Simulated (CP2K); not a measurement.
**Si2H4F2 (SMILES F[SiH2][SiH2]F) at PBE0/TZV2P-MOLOPT-PBE0-GTH (core potential)**

Aim: the energy change on altering one bond length of Si2H4F2 at PBE0/TZV2P-MOLOPT-PBE0-GTH (core potential), from 2 runs. 

The results are computed with CP2K 2026.2.

## (1) The molecule

Si2H4F2 has 8 atoms, charge 0, and is taken as a singlet. SMILES: `F[SiH2][SiH2]F`. The coordinates come from a PBE0-D4/def2-TZVP relaxation. This is one conformer, not always the lowest.

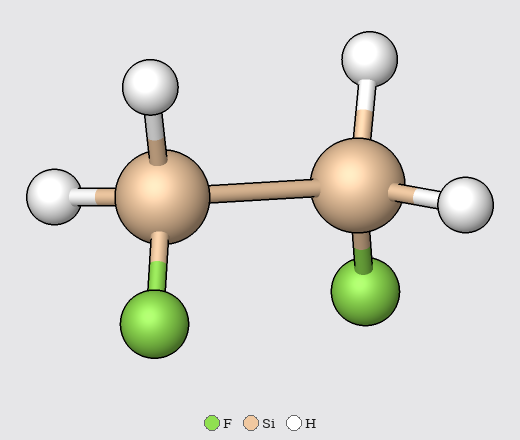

Viewed from a chosen angle; fluorine green, silicon light orange, hydrogen white.

## (2) A single-point energy at PBE0/TZV2P-MOLOPT-PBE0-GTH (core potential)

qs.inp reads:

```
&GLOBAL
  PROJECT_NAME qs
  RUN_TYPE ENERGY
  PRINT_LEVEL MEDIUM
&END GLOBAL
&FORCE_EVAL
  METHOD Quickstep
  &DFT
    BASIS_SET_FILE_NAME BASIS_MOLOPT_UZH
    BASIS_SET_FILE_NAME BASIS_ADMM_UZH
    POTENTIAL_FILE_NAME POTENTIAL_UZH
    CHARGE 0
    MULTIPLICITY 1
    &QS
      METHOD GPW
      EPS_DEFAULT 1.0E-10
    &END QS
    &MGRID
      CUTOFF 400
      REL_CUTOFF 50
      NGRIDS 4
    &END MGRID
    &POISSON
      PERIODIC NONE
      POISSON_SOLVER MULTIPOLE
    &END POISSON
    &SCF
      SCF_GUESS ATOMIC
      EPS_SCF 1.0E-06
      MAX_SCF 80
      ADDED_MOS 3
      &DIAGONALIZATION
        ALGORITHM STANDARD
      &END DIAGONALIZATION
      &MIXING
        METHOD DIRECT_P_MIXING
        ALPHA 0.4
      &END MIXING
    &END SCF
    &XC
      &XC_FUNCTIONAL
        &PBE
          SCALE_X 0.75
          SCALE_C 1.0
        &END PBE
      &END XC_FUNCTIONAL
      &HF
        FRACTION 0.25
        &SCREENING
          EPS_SCHWARZ 1.0E-09
          SCREEN_ON_INITIAL_P F
        &END SCREENING
        &INTERACTION_POTENTIAL
          POTENTIAL_TYPE COULOMB
        &END INTERACTION_POTENTIAL
        &MEMORY
          MAX_MEMORY 1050
        &END MEMORY
      &END HF
    &END XC
    &AUXILIARY_DENSITY_MATRIX_METHOD
      ADMM_TYPE ADMMS
      EXCH_CORRECTION_FUNC PBEX
    &END AUXILIARY_DENSITY_MATRIX_METHOD
    &PRINT
      &MOMENTS
        PERIODIC F
        REFERENCE COM
        MAX_MOMENT 1
      &END MOMENTS
      &MO ON
        ENERGIES T
        OCCUPATION_NUMBERS T
        NDIGITS 6
        &EACH
          QS_SCF 0
        &END EACH
        ADD_LAST NUMERIC
      &END MO
      &HIRSHFELD OFF
      &END HIRSHFELD
    &END PRINT
  &END DFT
  &SUBSYS
    &CELL
      ABC [angstrom] 10.7 10.9 9.8
      PERIODIC NONE
    &END CELL
    &COORD
      UNIT bohr
      F     -3.6562421     2.2786318    -0.5187298
      Si    -0.6761440     2.1318000     0.0234326
      Si     0.6776558    -2.0968401     0.0833369
      F      0.5310130    -3.2919029    -2.7000407
      H      0.6426959     3.6173137    -1.9596460
      H     -0.1885947     3.2951154     2.5352566
      H      3.3538859    -2.1996412     0.9361703
      H     -0.9015883    -3.6696592     1.7891927
    &END COORD
    &TOPOLOGY
      &CENTER_COORDINATES
      &END CENTER_COORDINATES
    &END TOPOLOGY
    &KIND F
      BASIS_SET ORB TZV2P-MOLOPT-PBE0-GTH-q7
      BASIS_SET AUX_FIT admm-tzp-q7
      POTENTIAL GTH-PBE0-q7
    &END KIND
    &KIND Si
      BASIS_SET ORB TZV2P-MOLOPT-PBE0-GTH-q4
      BASIS_SET AUX_FIT admm-tzp-q4
      POTENTIAL GTH-PBE0-q4
    &END KIND
    &KIND H
      BASIS_SET ORB TZV2P-MOLOPT-PBE0-GTH-q1
      BASIS_SET AUX_FIT admm-tzp-q1
      POTENTIAL GTH-PBE0-q1
    &END KIND
  &END SUBSYS
&END FORCE_EVAL
```

Command:

```bash
$ OMP_NUM_THREADS=1 cp2k.psmp qs.inp > qs.out
```

Log:

```text
CP2K| version string:                                       CP2K version 2026.2
[...]
 GLOBAL| Method name                                                        CP2K
[...]
 GLOBAL| Run type                                                         ENERGY
[...]
 DFT| Spin restricted Kohn-Sham (RKS) calculation                            RKS
 DFT| Multiplicity                                                             1
[...]
 DFT| Charge                                                                   0
[...]
 FUNCTIONAL| PBE:
 QS| Method:                                                                 GPW
[...]
 QS| Density cutoff [a.u.]:                                                200.0
[...]
 QS| Relative density cutoff [a.u.]:                                        25.0
[...]
                             - Atoms:                                          8
[...]
                             - Spherical basis functions:                    172
[...]
 Number of electrons:                                                         26
[...]
     1 P_Mix/Diag. 0.40E+00    3.4     3.51333005       -56.2383107682 -5.62E+01
[...]
    15 DIIS/Diag.  0.44E-05    2.6     0.00000079       -58.7260384809 -1.75E-11
  *** SCF run converged in    15 steps ***
[...]
  Overlap energy of the core charge distribution:               0.00000006717090
  Self energy of the core charge distribution:               -157.05784358227967
  Core Hamiltonian energy:                                     42.80072318791558
  Hartree energy:                                              68.69243845318081
  Exchange-correlation energy:                                -10.11167362629478
  Hartree-Fock Exchange energy:                                -3.04968298058169
  Total energy:                                               -58.72603848088885
[...]
                     Mulliken Population Analysis
 #  Atom  Element  Kind  Atomic population                           Net charge
       1     F        1          7.391534                             -0.391534
       2     Si       2          3.488459                              0.511541
       3     Si       2          3.488218                              0.511782
       4     F        1          7.391841                             -0.391841
       5     H        3          1.058752                             -0.058752
       6     H        3          1.061308                             -0.061308
       7     H        3          1.061182                             -0.061182
       8     H        3          1.058706                             -0.058706
 # Total charge                             26.000000                 -0.000000
[...]
  Dipole moment [Debye]
    X=  0.1240168E+01 Y=  0.4163327E+00 Z=  0.1320120E+01  Total=      1.8585120
 ENERGY| Total FORCE_EVAL ( QS ) energy [hartree]            -58.726038480888853
[...]
```

Run time: 42 s. Hardware: 1 thread of Arm Neoverse V2, shared host; peak memory 1.1 GiB.

## (3) The distorted shape at the same level

run.inp reads:

```
&FORCE_EVAL
 METHOD QUICKSTEP
 &DFT
  BASIS_SET_FILE_NAME BASIS_MOLOPT_UZH
  BASIS_SET_FILE_NAME BASIS_ADMM_UZH
  POTENTIAL_FILE_NAME POTENTIAL_UZH
  &QS
   METHOD GPW
   EPS_DEFAULT 1.0E-10
  &END QS
  &MGRID
   CUTOFF 400
   REL_CUTOFF 50
   NGRIDS 4
  &END MGRID
  &POISSON
   PERIODIC NONE
   POISSON_SOLVER MULTIPOLE
  &END POISSON
  &SCF
   SCF_GUESS ATOMIC
   EPS_SCF 1.0E-06
   MAX_SCF 100
   ADDED_MOS 10
   &DIAGONALIZATION
    ALGORITHM STANDARD
   &END DIAGONALIZATION
   &MIXING
    METHOD DIRECT_P_MIXING
    ALPHA 0.4
   &END MIXING
  &END SCF
  &XC
   &XC_FUNCTIONAL
    &PBE
     SCALE_X 0.75
     SCALE_C 1.0
    &END PBE
   &END XC_FUNCTIONAL
   &HF
    FRACTION 0.25
    &SCREENING
     EPS_SCHWARZ 1.0E-09
    &END SCREENING
    &MEMORY
     MAX_MEMORY 1050
    &END MEMORY
   &END HF
  &END XC
  &AUXILIARY_DENSITY_MATRIX_METHOD
   ADMM_TYPE ADMMS
   EXCH_CORRECTION_FUNC PBEX
  &END AUXILIARY_DENSITY_MATRIX_METHOD
  &PRINT
   &MOMENTS
    PERIODIC F
    REFERENCE COM
    MAX_MOMENT 1
   &END MOMENTS
   &MO ON
    ENERGIES T
    OCCUPATION_NUMBERS T
    NDIGITS 6
    &EACH
     QS_SCF 0
    &END EACH
    ADD_LAST NUMERIC
   &END MO
   &HIRSHFELD OFF
   &END HIRSHFELD
  &END PRINT
 &END DFT
 &SUBSYS
  &CELL
   ABC 10.7 11 9.8
   PERIODIC NONE
  &END CELL
  &COORD
   UNIT bohr
   F     -3.4194027     2.5145074    -0.7745572
   Si    -0.4393046     2.3676757    -0.2323947
   Si     0.9144952    -1.8609645    -0.1724904
   F      0.7678524    -3.0560273    -2.9558680
   H      0.8795352     3.8531894    -2.2154733
   H      0.0482447     3.5309911     2.2794292
   H      3.5907253    -1.9637656     0.6803430
   H     -0.9015883    -3.6696592     1.7891927
  &END COORD
  &TOPOLOGY
   &CENTER_COORDINATES
   &END CENTER_COORDINATES
  &END TOPOLOGY
  &KIND F
   BASIS_SET ORB TZV2P-MOLOPT-PBE0-GTH-q7
   BASIS_SET AUX_FIT admm-tzp-q7
   POTENTIAL GTH-PBE0-q7
  &END KIND
  &KIND Si
   BASIS_SET ORB TZV2P-MOLOPT-PBE0-GTH-q4
   BASIS_SET AUX_FIT admm-tzp-q4
   POTENTIAL GTH-PBE0-q4
  &END KIND
  &KIND H
   BASIS_SET ORB TZV2P-MOLOPT-PBE0-GTH-q1
   BASIS_SET AUX_FIT admm-tzp-q1
   POTENTIAL GTH-PBE0-q1
  &END KIND
 &END SUBSYS
&END FORCE_EVAL
&GLOBAL
 PROJECT_NAME run
 RUN_TYPE ENERGY
 PRINT_LEVEL MEDIUM
&END GLOBAL
```

Command:

```bash
$ OMP_NUM_THREADS=1 cp2k.psmp run.inp > run.out
```

Log, cut to the lines that bear on the results:

```text
CP2K| version string:                                       CP2K version 2026.2
[...]
 GLOBAL| Method name                                                        CP2K
[...]
 GLOBAL| Run type                                                         ENERGY
[...]
 DFT| Spin restricted Kohn-Sham (RKS) calculation                            RKS
 DFT| Multiplicity                                                             1
[...]
 DFT| Charge                                                                   0
[...]
 FUNCTIONAL| PBE:
 QS| Method:                                                                 GPW
[...]
 QS| Density cutoff [a.u.]:                                                200.0
[...]
 QS| Relative density cutoff [a.u.]:                                        25.0
[...]
                             - Atoms:                                          8
[...]
                             - Spherical basis functions:                    172
[...]
 Number of electrons:                                                         26
[...]
     1 P_Mix/Diag. 0.40E+00    3.4     3.30222318       -56.1953520629 -5.62E+01
[...]
    15 DIIS/Diag.  0.96E-06    2.5     0.00000044       -58.7136759633 -8.17E-12
  *** SCF run converged in    15 steps ***
[...]
  Overlap energy of the core charge distribution:               0.00000005371929
  Self energy of the core charge distribution:               -157.05784358227967
  Core Hamiltonian energy:                                     42.68157735298431
  Hartree energy:                                              68.77773808788426
  Exchange-correlation energy:                                -10.07835343202829
  Hartree-Fock Exchange energy:                                -3.03679444357800
  Total energy:                                               -58.71367596329811
[...]
                     Mulliken Population Analysis
 #  Atom  Element  Kind  Atomic population                           Net charge
       1     F        1          7.389958                             -0.389958
       2     Si       2          3.487201                              0.512799
       3     Si       2          3.513155                              0.486845
[...]
  Dipole moment [Debye]
    X=  0.1401240E+01 Y=  0.6476571E+00 Z=  0.1132226E+01  Total=      1.9143850
 ENERGY| Total FORCE_EVAL ( QS ) energy [hartree]            -58.713675963298108
[...]
```

It took 42 s on 1 thread of Arm Neoverse V2, shared host; peak memory 1.1 GiB.

## (4) What came out

At PBE0/TZV2P-MOLOPT-PBE0-GTH (core potential):

| quantity | value |
| --- | --- |
| first shape: total energy | -58.72604 Eh |
| first shape: dipole moment | 1.86 D |
| first shape: HOMO energy | -8.46 eV |
| first shape: LUMO energy | -1.02 eV |
| first shape: HOMO–LUMO gap | 7.44 eV |
| distorted shape: total energy | -58.71368 Eh |
| distorted shape: dipole moment | 1.91 D |
| distorted shape: HOMO energy | -8.46 eV |
| distorted shape: LUMO energy | -1.09 eV |
| distorted shape: HOMO–LUMO gap | 7.37 eV |
| energy change with the Si3–H8 bond stretched from 1.485 to 1.708 Å | 0.336 eV |

What this shows: With the Si3–H8 bond stretched from 1.485 to 1.708 Å the energy rises by 0.34 eV (32.5 kJ/mol).
